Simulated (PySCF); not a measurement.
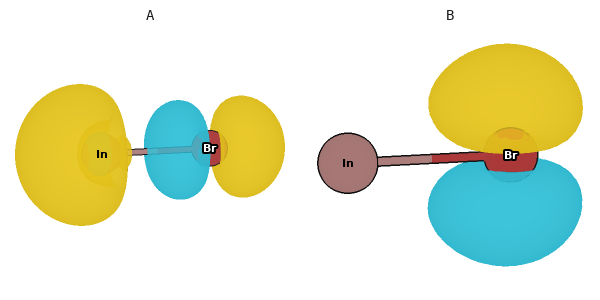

Figure 1: InBr. Two frontier orbitals, each drawn at the value that holds 80 % of its norm (yellow and cyan are the two phases), in no order; of a degenerate pair one member is drawn.

Core potentials replace the inner electrons of In.

Method: PBE0/cc-pVTZ(-PP), non-relativistic Hamiltonian with scalar-relativistic core potentials where named, at a bond length of 2.573 Å in PySCF.

Name the orbitals and rank them from lowest to highest energy.

Answer. Orbital B: π, occupied, −7.71 eV; mainly on Br (95 %).
Orbital A: σ, occupied, −7.06 eV; shared between the atoms (In 55 %, Br 45 %).
